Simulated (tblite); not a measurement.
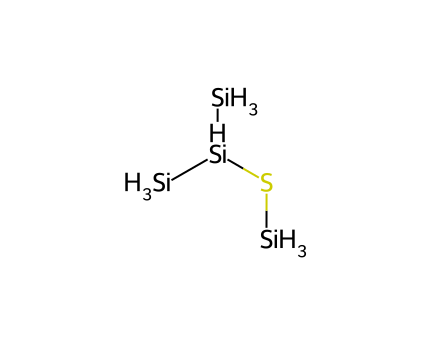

Source: calculation with tblite.

Skeletal drawing of a molecule.

Transcribe the drawing into SMILES.

[SiH3]S[SiH]([SiH3])[SiH3]

What is the molecular formula?

H10SSi4.

An optimisation with GFN2-xTB gave a structure of which point group?

Cs. Other conformers may differ.

The GFN2-xTB harmonic vibrations run behind this (15 atoms in its input) needed 1.2 s of wall time on one thread of Arm Neoverse N1, with a peak memory of 0.18 GiB. The host was shared with other jobs, which can slow a run.
